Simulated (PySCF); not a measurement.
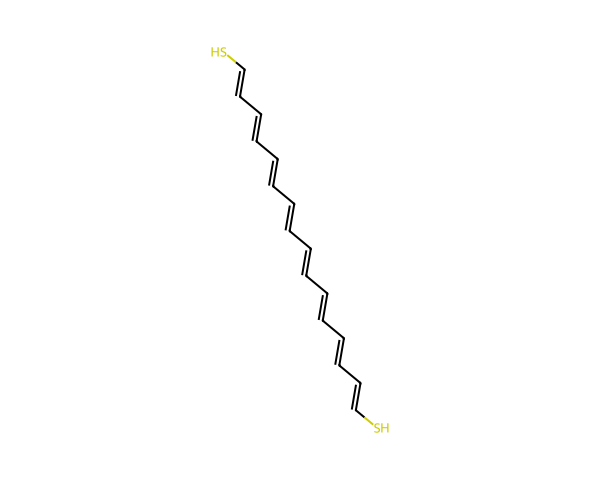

The computed structure is the end point of a GFN2-xTB optimisation. No frequency run is at hand to confirm it as a minimum. Properties computed with PBE/6-31G*, gas phase (PySCF 2.14.0). Excitations: vertical, linear response.

**Give the mean static polarisability at this level.**

649.5 bohr³.

**Give the HOMO energy (Kohn–Sham orbital) at this level.**

−3.97 eV.

**Estimate the LUMO energy (Kohn–Sham orbital).**

−2.61 eV.

**Estimate the dipole moment.**

1.91 D.

The TDDFT PBE/6-31G* run behind this (36 atoms in its input) took 76 s (wall time) on one thread of Arm Neoverse N1, with a peak memory of 0.57 GiB. The host was shared with other jobs.
